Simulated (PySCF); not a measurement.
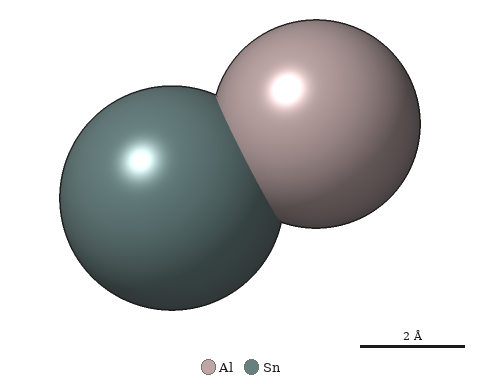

A diatomic species, drawn at its PBE0/3-21G (UKS) bond length. Charge +1, triplet. Singly occupied orbitals: π↑ σ↑. Program: PySCF 2.14.0; non-relativistic.

Give the equilibrium distance, the harmonic wavenumber and the dissociation energy to ground-configuration atoms with M06-L/3-21G (UKS); PBE0/3-21G (UKS); r2SCAN/3-21G (UKS); r2SCAN0/3-21G (UKS).

The species is AlSn(+).

```tsv
level	r_e (Å)	ω_e (cm⁻¹)	D_e (eV)
M06-L/3-21G (UKS)	3.086	140	1.42
PBE0/3-21G (UKS)	3.134	134	1.22
r2SCAN/3-21G (UKS)	3.105	139	1.32
r2SCAN0/3-21G (UKS)	3.126	135	1.20
```
